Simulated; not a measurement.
```
CELL_PARAMETERS angstrom
6.92238 0.00000 0.00000
0.00000 6.92238 0.00000
0.00000 0.00000 7.44564
ATOMIC_POSITIONS crystal
Lu 0.25000 0.25000 0.25000
Lu 0.75000 0.75000 0.75000
Lu 0.25000 0.25000 0.75000
Lu 0.75000 0.75000 0.25000
Lu 0.75000 0.25000 0.25000
Lu 0.25000 0.75000 0.75000
Lu 0.25000 0.75000 0.25000
Lu 0.75000 0.25000 0.75000
Lu 0.00000 0.00000 0.50000
Lu 0.50000 0.50000 0.00000
F 0.00000 0.00000 0.00000
F 0.50000 0.50000 0.50000
```

Space group I4/mmm; a structure generated by program, which may or may not match a known phase.

These are results of DFT PBE, scalar-relativistic, plane waves, PAW, not measurements.

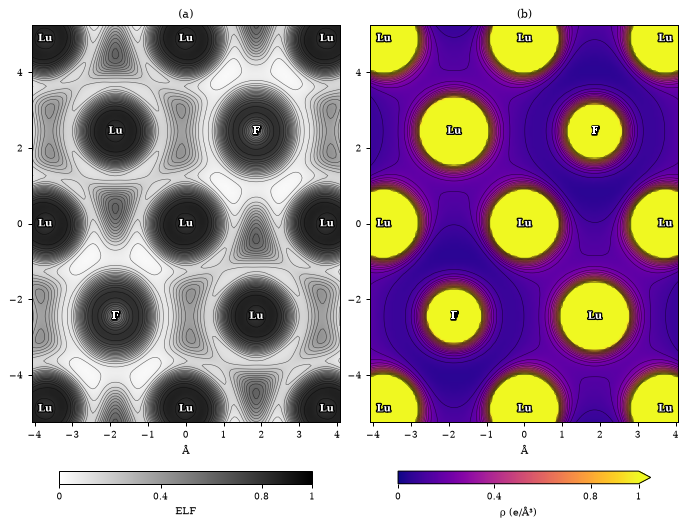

Lu5F. (a) ELF; (b) valence charge density (pseudo) on the (11̄0) plane of the conventional cell.

The density is the valence pseudo-density of a PAW calculation; it isn't the true density close to the nuclei.

> Describe what can be read from this map.

- Atoms in the plane: Lu and F.
- Lu–F (3.07 Å): the density is about 0.07 e/Å³ at the midpoint; the ELF is about 0.05 at the midpoint (no shared electron pair shows on this line).
- Between the atoms the lowest density in this plane is 0.05 e/Å³.
- The features right at Lu lie inside the PAW spheres, where the map follows smoothed inner orbitals and isn't to be read closely.

Timing: the PBE cell relaxation behind this (6 atoms in its input) took 8.5 min of wall time on one thread of Arm Neoverse N1, with a peak memory of 0.83 GiB. Launch command: `dft run input.yaml --threads 1 --pin off --max-ram 2560MiB --backend cpu --events-out ev --progress --plain --runs-dir out`. The host was shared, so the time is rough. The program was a development build.
